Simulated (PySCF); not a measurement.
Consider C2H10O2SSi2 (SMILES [SiH3]O[SiH2]OCCS).

```xyz
17

Si    2.5324    0.3063   -0.8687
O     1.8001    0.7685    0.4984
Si    0.5934    1.0093    1.5509
O    -0.7617    0.2646    1.0623
C    -0.9180   -0.9467    0.3834
C    -1.7436   -0.7292   -0.8757
S    -3.4361   -0.1849   -0.4679
H     1.5613    0.3328   -1.9656
H     3.6120    1.2664   -1.0647
H     3.0025   -1.0605   -0.6399
H     0.1879    2.4022    1.5252
H     1.1010    0.4632    2.8033
H     0.0576   -1.3598    0.0984
H    -1.4241   -1.6576    1.0478
H    -1.8474   -1.6563   -1.4366
H    -1.2812    0.0328   -1.5040
H    -3.0430    0.7608    0.3800
```

Geometry: GFN2-xTB.

Theory: PBE0/pcSseg-1, SCF density, gas phase, non-relativistic in PySCF.

Question: Predict the electron density and electron localisation function between the atoms.

Answer: Si–O (1.62 Å): the density is about 1.1 e/Å³ at the midpoint; the ELF peaks at about 0.85 between the atoms, as expected for a polar covalent bond.

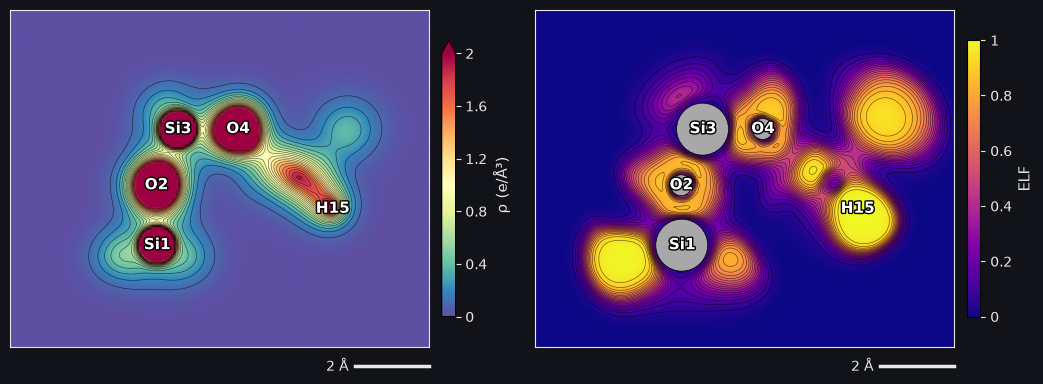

Computed electron density and electron localisation function on the plane of atoms O2, Si3 and O4, in this order. Grey discs cover the atomic cores in the ELF map. 

Time and hardware: the PBE0/pcSseg-1 NMR shielding run behind this (17 atoms in its input) took 71 s of wall time on one thread of Arm Neoverse N1, with a peak memory of 0.85 GiB. The host was shared, so the time is rough.
